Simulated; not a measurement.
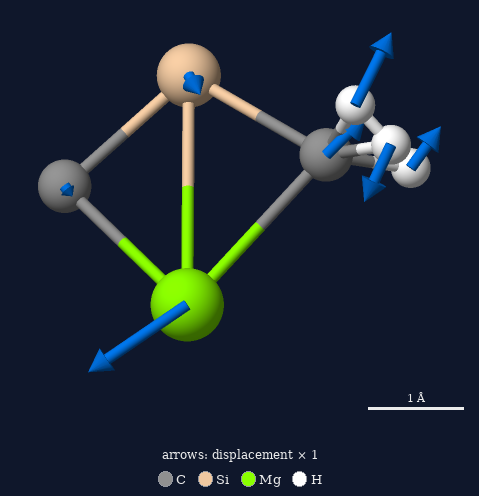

A relaxation of C₂H₃MgSi (charge −1). The starting structure is drawn; blue arrows show the displacements, at their true length. The two geometries are superimposed by the best rigid fit.

A ball-and-stick model, seen at a tilt.



The calculation used RKS PBE-D4/def2-SVPD. (force threshold 0.03 eV/Å; at most 250 steps)

Atoms of which element are displaced furthest, and by how much?

Magnesium: up to 1.27 Å, against 0.88 Å for hydrogen.

What happened in the run?

After 12 geometry steps the energy has fallen by 147.2 kcal/mol. The largest force component goes from 17 to 0.019 eV/Å. The atom that moves furthest after the best rigid fit is the Mg atom (1.27 Å). Largest moves by element: Mg 1.27 Å, H 0.88 Å, C 0.61 Å, Si 0.30 Å. Near-neighbour distances that change, for instance: C–Mg 2.155 → 3.991 Å, H–H 0.572 → 1.814 Å, Mg–Si 2.624 → 3.250 Å, C–H 1.060 → 1.112 Å. Bonds break, among them: C–Mg (2.16 → 3.99 Å), H–H (0.57 → 1.81 Å). Among the angles between lasting bonds that change: H–C–H 30.7° → 109.4°, Si–C–H 143.9° → 108.3°, Si–C–Mg 86.4° → 116.9°. The run took 30 s on 2 threads of Intel Xeon Platinum 8259CL @ 2.50GHz, on a shared host.
